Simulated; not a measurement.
## Nudged elastic band of Si8ClO16 (part 1 of 4)

System: Si8ClO16 (slab, 25 atoms in the cell).
Method: DFT LDA, scalar-relativistic, plane waves, PAW, PAW set soft_1, spin-polarised.

The structure derives from an entry of the Crystallography Open Database. The input holds or restrains some coordinates. It belongs to a series of runs on one base structure; here: band between the two ends.

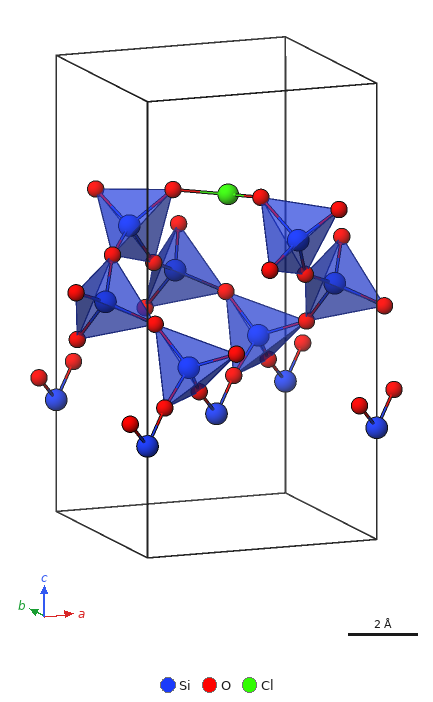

Fig. 1: The starting structure (polyhedral view of the cell of the calculation, with the vacuum cut short, seen slightly off an axis; polyhedra are completed across the faces of the cell). An atom can appear more than once, as a periodic image.

The input
```yaml
crystal:
  lattice:
    - [7.166, 0.0, 0.0]
    - [0.0, 7.166, 0.0]
    - [0.0, 0.0, 19.27025]
  atoms:
    - { symbol: Si, position: [0.27110308, 0.22816222, 0.14897864] }
    - { symbol: Si, position: [0.50191206, -0.04238086, 0.24019666] }
    - { symbol: O, position: [0.125, 0.125, 0.098377] }
    - { symbol: O, position: [0.6750491, 0.8363644, 0.21099973] }
    - { symbol: O, position: [0.875, 0.875, 0.098377] }
    - { symbol: O, position: [0.41882736, 0.07789401, 0.17622459] }
    - { symbol: Si, position: [0.21843146, 0.74789783, 0.33188436] }
    - { symbol: Si, position: [0.5, 0.5, 0.0518935] }
    - { symbol: O, position: [0.08133716, 0.5875572, 0.30192627] }
    - { symbol: O, position: [0.64110112, 0.36813378, 0.39045389] }
    - { symbol: O, position: [0.82399209, 0.34075062, 0.26884733] }
    - { symbol: O, position: [0.36684579, 0.64178704, 0.39069662] }
    - { symbol: Si, position: [0.74280707, 0.21476802, 0.33262971] }
    - { symbol: Si, position: [0.0, 0.0, 0.0518935] }
    - { symbol: O, position: [0.57185976, 0.09556292, 0.29971107] }
    - { symbol: O, position: [0.13297264, 0.90143226, 0.37968075], spin: 0.26 }
    - { symbol: O, position: [0.34979261, 0.81018064, 0.26692731] }
    - { symbol: O, position: [0.88132787, 0.11556892, 0.38299131], spin: 0.25 }
    - { symbol: Si, position: [0.77342014, 0.72768906, 0.14871127] }
    - { symbol: Si, position: [-0.00057621, 0.45916847, 0.24153509] }
    - { symbol: O, position: [0.625, 0.625, 0.098377] }
    - { symbol: O, position: [0.16415435, 0.32777822, 0.21155448] }
    - { symbol: O, position: [0.375, 0.375, 0.098377] }
    - { symbol: O, position: [0.92568425, 0.5831153, 0.17669297] }
    - { symbol: Cl, position: [0.58549463, 0.58696931, 0.38116175] }
magnetization:
  spin_polarized: true
basis:
  ecutwfc: 420.0
kpoints:
  mp_grid: { grid: [2, 2, 1] }
hamiltonian:
  xc: lda
  pseudopotentials: { kind: paw, paw: { folder: soft_1 } }
scf:
  occupations: { method: fermi_dirac, width: 0.02 }
  lower_state_search: "off"
neb:
  images: 7
  f_tol: 0.05
  initial_path: idpp
  max_iterations: 15
  constraints: [{ sites: [2, 4, 7, 13, 20, 22] }]
  final_atoms:
    - { symbol: Si, position: [0.27215154, 0.22983851, 0.14928569] }
    - { symbol: Si, position: [0.49785075, -0.04304344, 0.23965237] }
    - { symbol: O, position: [0.125, 0.125, 0.09837703] }
    - { symbol: O, position: [0.66492304, 0.82758616, 0.21057059] }
    - { symbol: O, position: [0.875, 0.875, 0.09837703] }
    - { symbol: O, position: [0.4272287, 0.08685493, 0.17607059] }
    - { symbol: Si, position: [0.18466694, 0.77622161, 0.32585175] }
    - { symbol: Si, position: [0.5, 0.5, 0.05189346] }
    - { symbol: O, position: [0.05486363, 0.60436239, 0.30035556] }
    - { symbol: O, position: [0.67977835, 0.32986922, 0.39297365] }
    - { symbol: O, position: [0.85595934, 0.30337551, 0.27032617] }
    - { symbol: O, position: [0.30570648, 0.70939025, 0.39203135] }
    - { symbol: Si, position: [0.75691268, 0.19172826, 0.33353746] }
    - { symbol: Si, position: [0.0, 0.0, 0.05189346] }
    - { symbol: O, position: [0.58062796, 0.07943937, 0.30144519] }
    - { symbol: O, position: [0.06234879, 0.97978046, 0.32483571] }
    - { symbol: O, position: [0.32315584, 0.83125251, 0.26228739] }
    - { symbol: O, position: [0.90661029, 0.03067448, 0.36754435] }
    - { symbol: Si, position: [0.77215877, 0.72628981, 0.14883729] }
    - { symbol: Si, position: [-0.0001893, 0.45615303, 0.24173801] }
    - { symbol: O, position: [0.625, 0.625, 0.09837703] }
    - { symbol: O, position: [0.17674831, 0.34248856, 0.21133123] }
    - { symbol: O, position: [0.375, 0.375, 0.09837703] }
    - { symbol: O, position: [0.91347798, 0.57060378, 0.17648768] }
    - { symbol: Cl, position: [0.49386857, 0.52060722, 0.38591651] }
  order_check: false
```

Run on 4 threads of AMD EPYC (Zen 3), 24 GiB of memory available, shared host.

Command:
```bash
dft run input.yaml --threads 4 --pin off --max-ram 10240MiB --backend cpu --events-out ev --progress --plain --runs-dir out
```

What the program printed
```
Warning: neb: disabling space-group detection — the band's intermediate images generally break the endpoint symmetry, so no spatial operation reduces the k-mesh or symmetrises the density, except that a semilocal band can use its path's symmetry ahead of convergence; time reversal is kept, so that k and −k are solved as one point where they differ and the mesh holds both, and exact exchange and, on two spinor components, a DFT+U term hold to it where the run has them: on two components no moment then forms, and a state that bears one, which a typed moment (crystal.atoms[].spin; refused beside efield: under a hybrid functional) reaches, can lie lower, under hf by electronvolts; crystal.symmetry.detect: false (a key that needs symmetry detection or time reversal refuses this as the deck is read) with time_reversal: false beside it drops time reversal too
Warning: [file] the record states the generating functional pbe (its physics header spells it `PBE`), which answers neither for hamiltonian.xc's functional nor for the lda family's — results may be inconsistent (PPs are generated against a specific XC)
Warning: [file] the record states the generating functional pbe (its physics header spells it `PBE`), which answers neither for hamiltonian.xc's functional nor for the lda family's — results may be inconsistent (PPs are generated against a specific XC)
Warning: [file] the record states the generating functional pbe (its physics header spells it `PBE`), which answers neither for hamiltonian.xc's functional nor for the lda family's — results may be inconsistent (PPs are generated against a specific XC)
Engine: dft, x86_64-unknown-linux-gnu
Pseudopotentials: kind: paw
Pseudopotential: Si, paw, valence charge 4, recommended cutoff 420 eV (normal), [file]
Pseudopotential: O, paw, valence charge 6, recommended cutoff 420 eV (normal), [file]
Pseudopotential: Cl, paw, valence charge 7, recommended cutoff 420 eV (normal), [file]
Functional definition: SPW92
  exchange = slater_x
  correlation = pw_c
parallel-image band execution: 4 concurrent image workers
NEB image 0
Crystal: 25 atoms, lattice volume = 989.557 Å³
Basis set: ecut = 420 eV, 19221 PW (Γ)
Bands: 93, of which v1, the nominal top of the filled ones, is band 68 counted from 1 (67 counted from 0)
Symmetry: 1 space group operations
k-points: 4
Non-local potential: Si, projectors of the file, l = 0: 2, l = 1: 2, l = 2: 1
Non-local potential: O, projectors of the file, l = 0: 2, l = 1: 2, l = 2: 1
Non-local potential: Cl, projectors of the file, l = 0: 2, l = 1: 2, l = 2: 1
PAW form: soft (Blöchl's): semilocal exchange-correlation on the pseudo side does not see the compensation charge
PAW frozen core: Si, regenerated for the run's functional, and the local potential with it (the file was generated under x = pbe(κ = 0.804, μ = 0.2195149727645171), c = pbe(β = 0.06672455060314922))
PAW frozen core: O, regenerated for the run's functional, and the local potential with it (the file was generated under x = pbe(κ = 0.804, μ = 0.2195149727645171), c = pbe(β = 0.06672455060314922))
PAW frozen core: Cl, regenerated for the run's functional, and the local potential with it (the file was generated under x = pbe(κ = 0.804, μ = 0.2195149727645171), c = pbe(β = 0.06672455060314922))
PAW one-centre angular grid: Si, 110 points (default); XC on 64 Gauss nodes
PAW one-centre angular grid: O, 110 points (default); XC on 64 Gauss nodes
PAW one-centre angular grid: Cl, 110 points (default); XC on 64 Gauss nodes
Initial density: superposition of atomic densities (neutral atoms: chi_scale 0, normalization atom)
Starting moments: Σ|m| = 0.51 μB on 2 of 25 sites
Initial wavefunctions: pseudopotential atomic-orbital guess
Functional: x = slater, c = lda
SCF iter   1: F=—  HF=-14835.186020 eV  |F-HF|=—  |Δ(HF+E_count)|=         —  Δρ=4.99e-2 (↑4.74e-2 ↓4.99e-2)  dr2=9.90e1  dr2_m=9.44e-2  M=0.000 μB ∫|m|=0.093 μB  β_m=0.30  ethr=3.10e-3  ⟨swp⟩=6.9  Hψ=3828  notcnv=0  defer=100
preconditioner: auto → Resta (q_TF=auto, 1.958 Å⁻¹)  ε∞=1.8  [insulator: Δε(μ)=0.142 eV  Ē_g=13.279 eV  σ=0.020 eV  W_gap=0.64  n_scr=112 (ndim 8)  ℏωp=12.0 eV  f_vac=0.552  D(μ)=19.73/eV (n_scr^D=110)  ε∞_Penn≈1.8  vacuum switching on, ρ_ref=1.3e-2 e/Å³]
spin=Collinear: Resta preconditioning applied to the charge; magnetization (m = ρ↑ − ρ↓) channel mixes plain (no charge-response kernel on spin).
SCF iter   2: F=—  HF=-14810.259049 eV  |F-HF|=—  |Δ(HF+E_count)|=    2.49e1  Δρ=1.96e-2 (↑1.96e-2 ↓1.82e-2)  dr2=1.27e1  dr2_m=4.35e-2  M=0.001 μB ∫|m|=0.111 μB  β_m=0.30  ethr=3.10e-3  ⟨swp⟩=4.2  Hψ=1965  notcnv=0  defer=148
SCF iter   3: F=—  HF=-14807.365036 eV  |F-HF|=—  |Δ(HF+E_count)|=    2.89e0  Δρ=1.29e-2 (↑1.11e-2 ↓1.29e-2)  dr2=9.37e0  dr2_m=2.56e-2  M=0.002 μB ∫|m|=0.081 μB  β_m=0.30  ethr=3.10e-3  ⟨swp⟩=2.8  Hψ=1322  notcnv=0  defer=164
SCF iter   4: F=—  HF=-14807.344642 eV  |F-HF|=—  |Δ(HF+E_count)|=   2.04e-2  Δρ=1.11e-2 (↑1.11e-2 ↓9.76e-3)  dr2=4.08e0  dr2_m=1.32e-2  M=0.000 μB ∫|m|=0.077 μB  β_m=0.30  ethr=3.10e-3  ⟨swp⟩=2.6  Hψ=974  notcnv=0  defer=164
SCF iter   5: F=—  HF=-14806.407595 eV  |F-HF|=—  |Δ(HF+E_count)|=   9.37e-1  Δρ=3.12e-3 (↑2.76e-3 ↓3.12e-3)  dr2=7.23e-1  dr2_m=5.24e-3  M=0.034 μB ∫|m|=0.071 μB  β_m=0.30  ethr=3.02e-3  ⟨swp⟩=2.5  Hψ=970  notcnv=0  defer=164
SCF iter   6: F=—  HF=-14806.484239 eV  |F-HF|=—  |Δ(HF+E_count)|=   7.66e-2  Δρ=7.63e-3 (↑6.51e-3 ↓7.63e-3)  dr2=6.28e0  dr2_m=5.13e-3  M=0.001 μB ∫|m|=0.049 μB  β_m=0.30  ethr=5.35e-4  ⟨swp⟩=3.0  Hψ=921  notcnv=0  defer=164
SCF iter   7: F=—  HF=-14806.391288 eV  |F-HF|=—  |Δ(HF+E_count)|=   9.30e-2  Δρ=3.24e-3 (↑3.24e-3 ↓2.44e-3)  dr2=9.35e-1  dr2_m=2.59e-3  M=0.007 μB ∫|m|=0.040 μB  β_m=0.30  ethr=5.35e-4  ⟨swp⟩=3.5  Hψ=681  notcnv=0  defer=164
Mixer restart at iter 7: flushing history
spin-set hold released at iteration 7 (site moments contracting): the magnetisation degrees of freedom join the quasi-Newton model from the next iteration; the mixer history was flushed
SCF iter   8: F=—  HF=-14807.071484 eV  |F-HF|=—  |Δ(HF+E_count)|=   6.80e-1  Δρ=9.17e-3 (↑8.41e-3 ↓9.17e-3)  dr2=8.46e0  dr2_m=1.93e-3  M=0.002 μB ∫|m|=0.030 μB  β_m=0.14  ethr=5.35e-4  ⟨swp⟩=3.2  Hψ=1005  notcnv=0  defer=164  recentre
SCF iter   9: F=—  HF=-14806.324988 eV  |F-HF|=—  |Δ(HF+E_count)|=   7.46e-1  Δρ=1.65e-3 (↑6.43e-4 ↓1.65e-3)  dr2=9.27e-2  dr2_m=6.62e-3  M=0.153 μB ∫|m|=0.164 μB  β_m=0.22  ethr=5.35e-4  ⟨swp⟩=2.5  Hψ=961  notcnv=0  defer=164
SCF iter  10: F=—  HF=-14806.334040 eV  |F-HF|=—  |Δ(HF+E_count)|=   9.05e-3  Δρ=4.34e-3 (↑4.34e-3 ↓1.29e-3)  dr2=4.14e-1  dr2_m=6.26e-2  M=0.420 μB ∫|m|=0.433 μB  β_m=0.19  ethr=6.87e-5  ⟨swp⟩=3.0  Hψ=853  notcnv=0  defer=164  recentre
SCF iter  11: F=—  HF=-14806.335147 eV  |F-HF|=—  |Δ(HF+E_count)|=   1.11e-3  Δρ=1.73e-3 (↑1.37e-3 ↓1.73e-3)  dr2=3.00e-1  dr2_m=7.89e-4  M=0.108 μB ∫|m|=0.128 μB  β_m=0.30  ethr=6.87e-5  ⟨swp⟩=3.1  Hψ=739  notcnv=0  defer=164
SCF iter  12: F=—  HF=-14806.362222 eV  |F-HF|=—  |Δ(HF+E_count)|=   2.71e-2  Δρ=2.97e-3 (↑2.97e-3 ↓1.60e-3)  dr2=6.71e-1  dr2_m=5.32e-3  M=0.054 μB ∫|m|=0.097 μB  β_m=0.13  ethr=6.87e-5  ⟨swp⟩=2.2  Hψ=715  notcnv=0  defer=164  recentre
SCF iter  13: F=—  HF=-14806.343137 eV  |F-HF|=—  |Δ(HF+E_count)|=   1.91e-2  Δρ=1.70e-3 (↑1.70e-3 ↓1.41e-3)  dr2=3.11e-1  dr2_m=4.28e-4  M=0.122 μB ∫|m|=0.155 μB  β_m=0.07  ethr=6.87e-5  ⟨swp⟩=1.1  Hψ=789  notcnv=0  defer=164
SCF iter  14: F=—  HF=-14806.346645 eV  |F-HF|=—  |Δ(HF+E_count)|=   3.51e-3  Δρ=1.80e-3 (↑1.80e-3 ↓1.17e-3)  dr2=3.04e-1  dr2_m=1.29e-3  M=0.158 μB ∫|m|=0.198 μB  β_m=0.08  ethr=6.87e-5  ⟨swp⟩=1.2  Hψ=582  notcnv=0  defer=164
SCF iter  15: F=—  HF=-14806.367229 eV  |F-HF|=—  |Δ(HF+E_count)|=   2.06e-2  Δρ=3.11e-3 (↑1.71e-3 ↓3.11e-3)  dr2=7.96e-1  dr2_m=1.42e-2  M=0.417 μB ∫|m|=0.462 μB  β_m=0.09  ethr=6.87e-5  ⟨swp⟩=2.0  Hψ=616  notcnv=0  defer=164  recentre
SCF iter  16: F=—  HF=-14806.375104 eV  |F-HF|=—  |Δ(HF+E_count)|=   7.88e-3  Δρ=3.24e-3 (↑1.76e-3 ↓3.24e-3)  dr2=8.44e-1  dr2_m=1.57e-2  M=0.411 μB ∫|m|=0.455 μB  β_m=0.07  ethr=6.87e-5  ⟨swp⟩=1.0  Hψ=614  notcnv=0  defer=164
SCF iter  17: F=—  HF=-14806.360189 eV  |F-HF|=—  |Δ(HF+E_count)|=   1.49e-2  Δρ=2.86e-3 (↑2.86e-3 ↓1.17e-3)  dr2=4.41e-1  dr2_m=1.36e-2  M=0.540 μB ∫|m|=0.598 μB  β_m=0.04  ethr=6.87e-5  ⟨swp⟩=2.6  Hψ=738  notcnv=0  defer=164
SCF iter  18: F=—  HF=-14806.354049 eV  |F-HF|=—  |Δ(HF+E_count)|=   6.14e-3  Δρ=4.24e-3 (↑2.05e-3 ↓4.24e-3)  dr2=2.27e-1  dr2_m=6.52e-2  M=0.836 μB ∫|m|=0.887 μB  β_m=0.14  ethr=6.87e-5  ⟨swp⟩=2.5  Hψ=754  notcnv=0  defer=164
SCF iter  19: F=—  HF=-14806.352591 eV  |F-HF|=—  |Δ(HF+E_count)|=   1.46e-3  Δρ=2.84e-3 (↑2.84e-3 ↓8.88e-4)  dr2=3.13e-1  dr2_m=1.50e-2  M=0.544 μB ∫|m|=0.599 μB  β_m=0.14  ethr=6.87e-5  ⟨swp⟩=2.5  Hψ=674  notcnv=0  defer=164
SCF iter  20: F=—  HF=-14806.346407 eV  |F-HF|=—  |Δ(HF+E_count)|=   6.18e-3  Δρ=2.88e-3 (↑2.88e-3 ↓9.04e-4)  dr2=2.30e-1  dr2_m=2.02e-2  M=0.544 μB ∫|m|=0.592 μB  β_m=0.31  ethr=6.87e-5  ⟨swp⟩=1.0  Hψ=650  notcnv=0  defer=164
SCF iter  21: F=—  HF=-14806.342150 eV  |F-HF|=—  |Δ(HF+E_count)|=   4.26e-3  Δρ=2.57e-3 (↑2.57e-3 ↓9.47e-4)  dr2=1.35e-1  dr2_m=1.96e-2  M=0.529 μB ∫|m|=0.575 μB  β_m=0.66  ethr=6.87e-5  ⟨swp⟩=1.0  Hψ=580  notcnv=0  defer=164
SCF iter  22: F=—  HF=-14806.338307 eV  |F-HF|=—  |Δ(HF+E_count)|=   3.84e-3  Δρ=1.89e-3 (↑1.89e-3 ↓8.35e-4)  dr2=4.70e-2  dr2_m=1.28e-2  M=0.451 μB ∫|m|=0.494 μB  β_m=0.83  ethr=6.87e-5  ⟨swp⟩=1.2  Hψ=616  notcnv=0  defer=164
[...]
  greatest PAW one-centre occupation: 0.905 electrons in one spin orbital (limit 2), on the Cl atom at site 24 (counted from 0), in its partial waves of l = 0
NSCF: frozen V_eff on 4 k-points
NEB image 8
preconditioner: auto → Resta (q_TF=auto, 1.958 Å⁻¹)  ε∞=1.8  [insulator: Δε(μ)=0.142 eV  Ē_g=13.359 eV  σ=0.020 eV  W_gap=0.64  n_scr=112 (ndim 8)  ℏωp=12.1 eV  f_vac=0.557  D(μ)=19.74/eV (n_scr^D=110)  ε∞_Penn≈1.8  vacuum switching on, ρ_ref=1.3e-2 e/Å³]
spin=Collinear: Resta preconditioning applied to the charge; magnetization (m = ρ↑ − ρ↓) channel mixes plain (no charge-response kernel on spin).
preconditioner: auto → LDOS  [metal: Δε(μ)=0.004 eV  Ē_g=12.342 eV  σ=0.020 eV  W_gap=0.05  n_scr=112 (ndim 8)  ℏωp=12.3 eV  f_vac=0.570  D(μ)=22.68/eV (n_scr^D=144)]
spin=Collinear: LDOS preconditioning applied to the charge; magnetization (m = ρ↑ − ρ↓) channel mixes plain (no charge-response kernel on spin).
Mixer restart at iter 9: flushing history
spin-set hold released at iteration 9 (site moments contracting): the magnetisation degrees of freedom join the quasi-Newton model from the next iteration; the mixer history was flushed
  greatest PAW one-centre occupation: 0.927 electrons in one spin orbital (limit 2), on the Cl atom at site 24 (counted from 0), in its partial waves of l = 0
NSCF: frozen V_eff on 4 k-points
NEB end point (image 0): max|allowed force component| = 2.112e-2 eV/Å (the criterion of neb.relax_end_points is 1.000e-2)
NEB end point (image 8): max|allowed force component| = 1.758e-2 eV/Å (the criterion of neb.relax_end_points is 1.000e-2)
NEB image 1
preconditioner: auto → Resta (q_TF=auto, 1.958 Å⁻¹)  ε∞=1.8  [insulator: Δε(μ)=0.142 eV  Ē_g=13.251 eV  σ=0.020 eV  W_gap=0.64  n_scr=112 (ndim 8)  ℏωp=12.0 eV  f_vac=0.553  D(μ)=19.73/eV (n_scr^D=110)  ε∞_Penn≈1.8  vacuum switching on, ρ_ref=1.3e-2 e/Å³]
spin=Collinear: Resta preconditioning applied to the charge; magnetization (m = ρ↑ − ρ↓) channel mixes plain (no charge-response kernel on spin).
Mixer restart at iter 15: flushing history
spin-set hold released at iteration 15 (site moments' squared step at or under half its running peak, from the soft ceiling on): the magnetisation degrees of freedom join the quasi-Newton model from the next iteration; the mixer history was flushed
  greatest PAW one-centre occupation: 0.910 electrons in one spin orbital (limit 2), on the Cl atom at site 24 (counted from 0), in its partial waves of l = 0
NEB image 2
preconditioner: auto → Resta (q_TF=auto, 1.958 Å⁻¹)  ε∞=1.8  [insulator: Δε(μ)=0.142 eV  Ē_g=13.224 eV  σ=0.020 eV  W_gap=0.64  n_scr=112 (ndim 8)  ℏωp=12.0 eV  f_vac=0.553  D(μ)=19.73/eV (n_scr^D=110)  ε∞_Penn≈1.8  vacuum switching on, ρ_ref=1.3e-2 e/Å³]
spin=Collinear: Resta preconditioning applied to the charge; magnetization (m = ρ↑ − ρ↓) channel mixes plain (no charge-response kernel on spin).
Mixer restart at iter 17: flushing history
spin-set hold released at iteration 17 (site moments' squared step at or under half its running peak, from the soft ceiling on): the magnetisation degrees of freedom join the quasi-Newton model from the next iteration; the mixer history was flushed
The SCF converged. Along the directions that its mixing steps explored, a Ritz value of the dielectric operator 1 − χ₀K read negative at each of the last 4 readings (its real part and the size of its imaginary part sum to between -0.78 and -0.77).
  greatest PAW one-centre occupation: 0.913 electrons in one spin orbital (limit 2), on the Cl atom at site 24 (counted from 0), in its partial waves of l = 0
NEB image 3
preconditioner: auto → Resta (q_TF=auto, 1.958 Å⁻¹)  ε∞=1.8  [insulator: Δε(μ)=0.142 eV  Ē_g=13.194 eV  σ=0.020 eV  W_gap=0.64  n_scr=112 (ndim 8)  ℏωp=12.0 eV  f_vac=0.554  D(μ)=19.74/eV (n_scr^D=110)  ε∞_Penn≈1.8  vacuum switching on, ρ_ref=1.3e-2 e/Å³]
spin=Collinear: Resta preconditioning applied to the charge; magnetization (m = ρ↑ − ρ↓) channel mixes plain (no charge-response kernel on spin).
Mixer restart at iter 17: flushing history
spin-set hold released at iteration 17 (site moments' squared step at or under half its running peak, from the soft ceiling on): the magnetisation degrees of freedom join the quasi-Newton model from the next iteration; the mixer history was flushed
The SCF converged. Along the directions that its mixing steps explored, a Ritz value of the dielectric operator 1 − χ₀K read negative at each of the last 4 readings (its real part and the size of its imaginary part sum to between -0.79 and -0.78).
  greatest PAW one-centre occupation: 0.917 electrons in one spin orbital (limit 2), on the Cl atom at site 24 (counted from 0), in its partial waves of l = 0
```

Run time: the LDA path search behind this (25 atoms in its input) took 20 min of wall time on 4 threads of AMD EPYC 7B13 (Zen 3). The machine was shared, and the program was a development build.
